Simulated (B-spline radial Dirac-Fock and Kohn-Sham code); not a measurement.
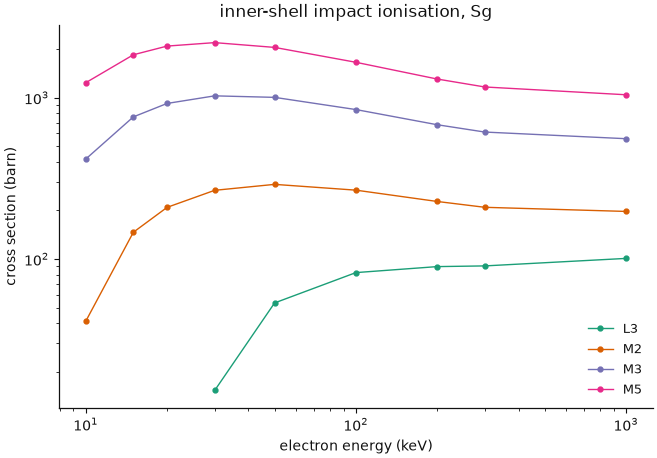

Inner-shell ionisation cross sections by electron impact. Species: atomic Sg. Level of theory: the relativistic binary-encounter-Bethe model (direct ionisation alone); calculated with a radial B-spline solver. The model is low by up to a factor of two for deep shells of heavy atoms.

### Which of the subshells shown has the largest cross section?

M5 (3d5/2): 2190 b near 30 keV.

### What are the binding energy and the largest computed cross section of L3?

24.09 keV; 101 b at 1.0 MeV.
